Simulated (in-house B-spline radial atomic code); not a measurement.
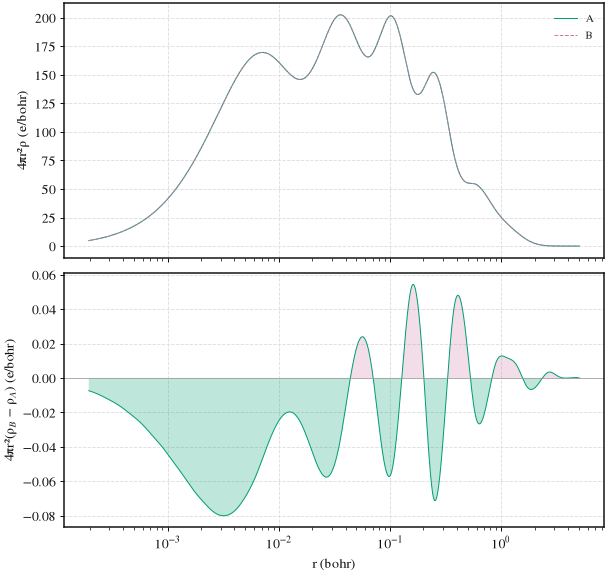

The No⁶⁺ ion in [Rn] 5f10 (open shells shared over both j by 2j + 1) was computed by two methods: BP86; PBEsol. Both runs are Dirac and spherical. Computed with an in-house B-spline radial code.

The plot shows both radial densities and the radial density of run B less that of run A; on the logarithmic r axis, areas aren't charges.

A is BP86 and B is PBEsol.

How do the two densities differ?

Answer. B holds 0.018 electrons more than A where the difference is positive (most at r = 0.16 bohr) and as many fewer where it is negative (most at r = 0.0032 bohr), out of 96 electrons.

Two timed runs behind this needed 2.1 s of wall time each, on one thread (processor not recorded).
